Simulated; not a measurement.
# Nb2Cd3: from a guess to a relaxed structure

Where does this trial cell of Nb2Cd3 go when cell and atoms are let free?

Computed with an electronic-structure code (DFT PBE, scalar-relativistic, plane waves, PAW, unless a step's input says otherwise).

## Step 1: The structure to begin with

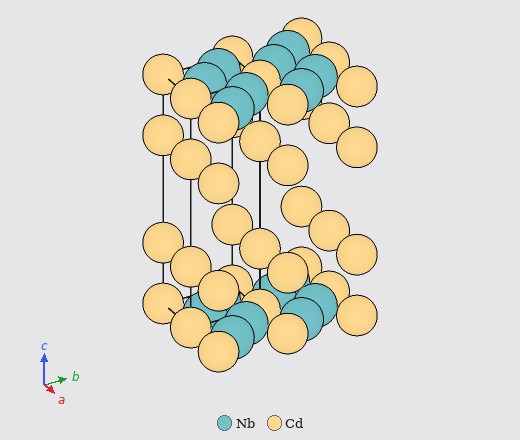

The starting structure, seen slightly off an axis (niobium teal, cadmium orange). 2×2×1 cells are drawn. Atoms on the faces are drawn again on the opposite ones.

Coordinates:

```cif
data_structure
_symmetry_space_group_name_H-M 'P6/mmm'
_symmetry_Int_Tables_number 191
_cell_length_a 3.7521
_cell_length_b 3.7521
_cell_length_c 8.8917
_cell_angle_alpha 90.000
_cell_angle_beta 90.000
_cell_angle_gamma 120.000
_cell_volume 108.41
loop_
_atom_site_label
_atom_site_type_symbol
_atom_site_symmetry_multiplicity
_atom_site_Wyckoff_symbol
_atom_site_fract_x
_atom_site_fract_y
_atom_site_fract_z
_atom_site_occupancy
Nb1 Nb 2 c 0.33333 0.66667 0.00000 1
Cd1 Cd 1 a 0.00000 0.00000 0.00000 1
Cd2 Cd 2 e 0.00000 0.00000 0.26577 1
```

The cell is invented: random cell by space group and Wyckoff sites (P6/mmm, No. 191). Lengths come from tabulated atomic sizes and are only a guess.

## Step 2: The guess as it stands, on a coarse mesh

File input.yaml:

```yaml
crystal:
  lattice:
    - [3.75206562, 0.0, 0.0]
    - [-1.87603281, 3.24938414, 0.0]
    - [0.0, 0.0, 8.89167837]
  atoms:
    - { symbol: Nb, position: [0.33333333, 0.66666667, 0.0] }
    - { symbol: Nb, position: [0.66666667, 0.33333333, 0.0] }
    - { symbol: Cd, position: [0.0, 0.0, 0.0] }
    - { symbol: Cd, position: [0.0, 0.0, 0.26577417] }
    - { symbol: Cd, position: [0.0, 0.0, 0.73422583] }
basis:
  ecutwfc: 420
kpoints:
  mp_grid: { grid: [6, 6, 2] }
hamiltonian:
  xc: pbe
scf:
  occupations: { method: gaussian, width: 0.1 }
  lower_state_search: "off"
output:
  forces: true
  stress: true
  eigenvalues: true
```

Command:

```sh
$ dft run input.yaml --threads 1 --pin off --max-ram 2560MiB --backend cpu --events-out ev --progress --plain --runs-dir out
```

Log (excerpt; [...] marks lines left out):

```text
Warning: RAYON_NUM_THREADS=1 ignored (pool sized by the plan → 1); use --threads N
[...]
Pseudopotentials: kind: paw
Pseudopotential: Nb, paw, valence charge 13, recommended cutoff 420 eV (normal), Nb.paw
Pseudopotential: Cd, paw, valence charge 20, recommended cutoff 420 eV (normal), Cd.paw
Functional definition: PBE
[...]
Crystal: 5 atoms, lattice volume = 108.406 Å³
Basis set: ecut = 420 eV, 2117 PW (Γ), exchange–correlation on 54×54×120 points (8 copies of the dense FFT grid, shifted against one another)
Bands: 52, of which v1, the nominal top of the filled ones, is band 43 counted from 1 (42 counted from 0)
Symmetry: 24 space group operations
Space group: P6/mmm (ITA 191), of the structure as read, at distance tolerance 4.8e-5 Å
[...]
SCF converged after 8 iterations
Free energy (F): -33842.299968 eV
[...]
E sigma→0 (E₀):  -33842.296650 eV
Entropy (-TS):   -0.006634 eV (-1.327 meV/atom)
Fermi energy:    14.490801 eV
[...]
--- Forces (eV/Å), atoms counted from 1 ---
  atom   1  Nb    -0.00000000     0.00000000     0.00000000
  atom   2  Nb    -0.00000000    -0.00000000     0.00000000
  atom   3  Cd     0.00000000    -0.00000000     0.00000000
  atom   4  Cd     0.00000000     0.00000000     5.24711267
  atom   5  Cd     0.00000000     0.00000000    -5.24711267
[...]
--- Stress (GPa, compression-positive) ---
      138.911665       0.000000       0.000000
        0.000000     138.911665       0.000000
        0.000000       0.000000      29.634118
  P = ⅓ Tr σ = 102.4858 GPa (1024.858 kbar)
--- Band table (eV; the first three rows and the last of 14) ---
[...]
```

It took 7.1 s on 1 thread of Intel Xeon Platinum 8259CL at 2.50GHz (Skylake/Cascade Lake), shared host; peak memory 0.42 GiB.

The probe gives pressure 102.5 GPa, largest force 5.25 eV/Å, gap on this mesh none (metal). A guess like this is first relaxed loosely on the coarse mesh.

(Part 1 of 3 ends here.)
